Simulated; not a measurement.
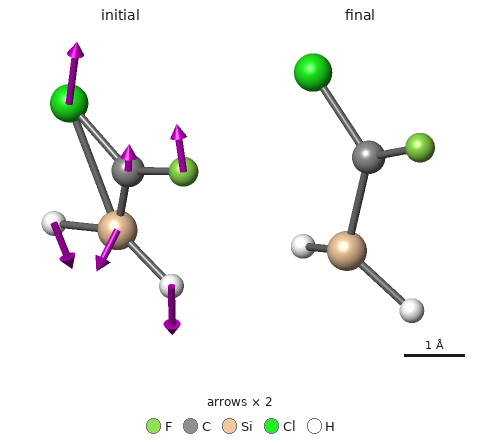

The structure of CH2ClFSi before (left) and after (right) a relaxation, at one scale. The purple arrows give the displacements, magnified 2 times.

Style: ball-and-stick. Shown from a free direction.



These are results of RKS PBE-D4/def2-SVP, not measurements.

Input
```yaml
crystal:
  periodic: [false, false, false]
  atoms:
    - {symbol: F, position_ang: [1.139340, -1.208884, 0.592144]}
    - {symbol: C, position_ang: [0.028057, -0.573040, 0.143403]}
    - {symbol: Si, position_ang: [0.084860, 0.623267, -0.124882]}
    - {symbol: Cl, position_ang: [-1.457076, -1.081915, -0.134093]}
    - {symbol: H, position_ang: [1.419223, 0.987507, 0.146224]}
    - {symbol: H, position_ang: [-1.214405, 1.253064, -0.622797]}
basis:
  gaussian: {orbitals: def2-SVP}
hamiltonian: {xc: pbe, dispersion: d4}
relax: {f_tol: 0.03, max_steps: 250}
```

Command:
```bash
dft run in.yaml --threads 2 --pin off --events-out ev --progress --plain --max-ram 4352MiB
```

Describe what moved and what it gained.

Cl4 moves most after the best rigid fit: 0.60 Å. Largest moves by element: Cl 0.60 Å, H 0.54 Å, F 0.42 Å, Si 0.39 Å, C 0.24 Å. Among the contacts that change: Si3–Cl4 2.299 → 3.096 Å, C2–Si3 1.227 → 1.776 Å, F1–Si3 2.232 → 2.744 Å, C2–Cl4 1.594 → 1.736 Å. Among the angles between lasting bonds that change: H5–Si3–H6 139.6° → 118.2°, F1–C2–Cl4 132.1° → 112.1°, Si3–C2–Cl4 108.4° → 123.7°. Over 8 accepted moves (10 points after the start) the energy falls by 1190.6 kJ/mol. Largest force component: 57 eV/Å at the start, 0.029 eV/Å at the end. The line search rejected the trial steps at points 4, 8 of the run, counted from 0.

Timing: the run behind this (6 atoms in its input) took 18 s of wall time on 2 threads of Arm Neoverse V1. The host was shared with other jobs. The program was a development build.
